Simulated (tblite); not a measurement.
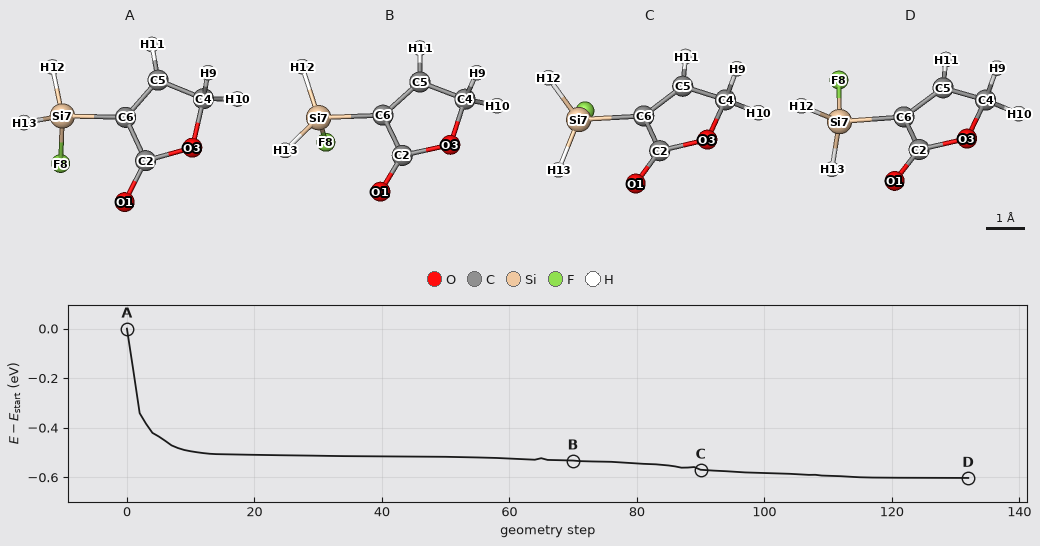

Frames of a relaxation of C₄H₅FO₂Si, marked on the history of the run. Style: ball-and-stick. Shown at a tilt.

Level of theory: tblite, GFN2-xTB geometry optimisation, gas phase. 

Question: Describe the path.

Answer: H13 moves most after the best rigid fit: 2.27 Å. Largest moves by element: H 2.27 Å, F 2.23 Å, O 0.95 Å, C 0.53 Å, Si 0.17 Å. Among the contacts that change: Si7–F8 1.689 → 1.615 Å, O1–C2 1.261 → 1.200 Å, Si7–H13 1.496 → 1.453 Å, C4–H9 1.126 → 1.096 Å. Bond angles that change, for instance: H12–Si7–H13 106.5° → 117.1°, C5–C4–H9 104.8° → 112.5°, F8–Si7–H12 112.7° → 105.5°. Among other motions, torsion angles change about C6–Si7 by about 120°. After 132 geometry steps the energy has fallen by 0.602 eV. From step 0 to 70: H13 moves most (0.81 Å), energy −0.532 eV. From step 70 to 90: F and H atoms move most (0.83 Å), energy −0.037 eV. From step 90 to 132: F and H atoms move most (0.72 Å), energy −0.033 eV.

The GFN2-xTB geometry optimisation behind this (13 atoms in its input) took 0.83 s (wall time) on one thread of Arm Neoverse V1, with a peak memory of 0.18 GiB. The host was shared with other jobs, which can slow a run.
